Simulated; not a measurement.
# Which band structure is which?

CdO and CdS in single layers of one structure, both calculated with the PBE functional. They differ in one element alone, O and S, which stand in one column of the periodic table. Each panel has its zero at its own valence-band top.

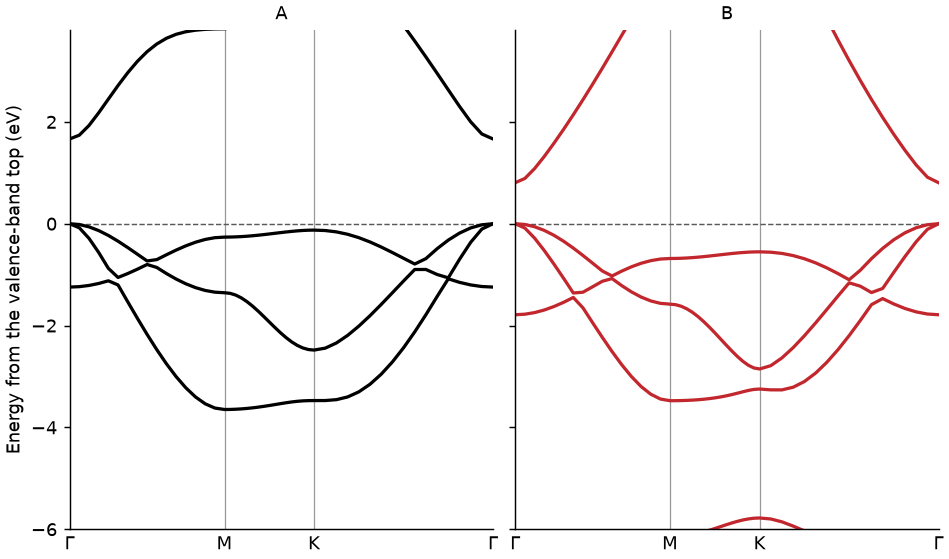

**Which panel shows which compound? The gap rises down the column in these runs.**

A is CdS and B is CdO.

| compound | a (Å) | gap on the path (eV) | kind | valence top | conduction bottom |
| --- | --- | --- | --- | --- | --- |
| CdO | 3.66 | 0.81 | direct | Γ | Γ |
| CdS | 4.23 | 1.66 | direct | Γ | Γ |

Both gaps are direct on this path. Spin–orbit coupling is left out, which matters most for the heaviest of them.

Run times and hardware (SCF, bands and DOS, PBE-D3(BJ), 2 atoms, cutoff 420 eV), on shared hosts:

| formula | k-mesh | hardware | wall time |
| --- | --- | --- | --- |
| CdO | 18×18×1 | 2 threads of Intel Xeon at 2.50GHz (Skylake/Cascade Lake) | 24 s |
| CdS | 12×12×1 | 2 threads of AMD EPYC 9R45 (Zen 5) | 2.7 s |
